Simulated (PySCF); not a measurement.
The calculation's input:

```
{"job": {"kind": "nmr", "xc": "PBE0", "basis": "pcSseg-1"}, "charge": 0, "multiplicity": 1}
N      2.517697     0.380876     0.206995
C      1.442697    -0.534034    -0.117402
C      0.137823     0.139880    -0.545605
F      0.408885     0.848934    -1.725408
C     -1.041917    -0.827929    -0.745284
C     -1.909644    -0.434692     0.467836
Si    -0.854024     1.126120     0.793466
H      2.711434     0.970546    -0.596375
H      2.243291     0.988372     0.972940
H      1.238998    -1.154362     0.759518
H      1.793276    -1.181526    -0.928539
H     -1.542675    -0.600248    -1.685107
H     -0.743109    -1.875956    -0.760136
H     -2.959916    -0.298728     0.222658
H     -1.856997    -1.179480     1.260072
H     -0.213167     1.247740     2.102924
H     -1.379653     2.396516     0.307537
```

Launched as:

```sh
OMP_NUM_THREADS=1 python probes_run.py task.json out
```

Geometry: GFN2-xTB.

These are results of PBE0/pcSseg-1, SCF density, gas phase, non-relativistic (PySCF 2.14.0), not measurements.

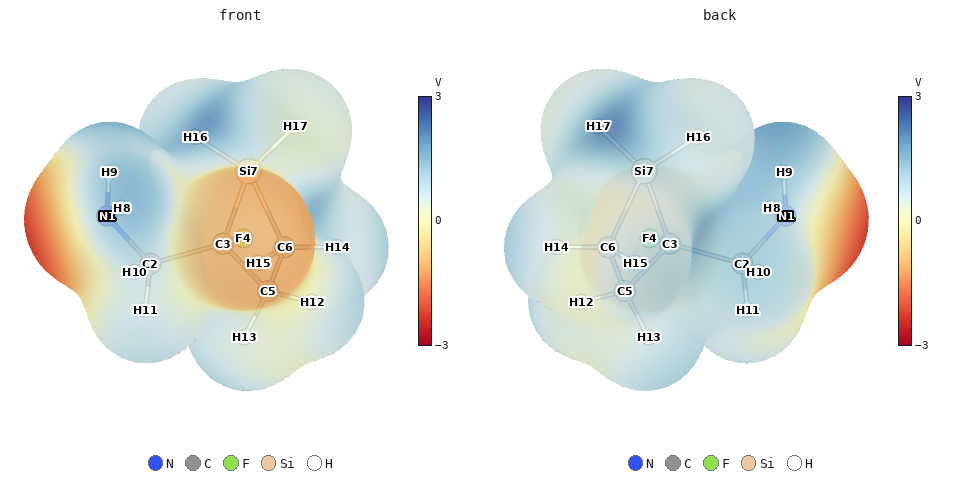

C₄H₁₀FNSi. The molecular electrostatic potential painted on the density surface at 0.004 e/bohr³, seen from the front and from behind; the colour scale runs from red (negative) to blue (positive).

Where is the surface potential most negative and most positive?

The most negative region (about −2.2 V) lies over N1, the most positive (about +2.1 V) over Si7. N1 is a likely acceptor of a hydrogen bond.

How polar is the molecule by this calculation?

Its dipole moment is 2.02 D.

Run time: the PBE0/pcSseg-1 NMR shielding run behind this (17 atoms in its input) took 87 s (wall time) on one thread of Intel Xeon at 2.5 GHz, with a peak memory of 0.8 GiB. The host was shared with other jobs.
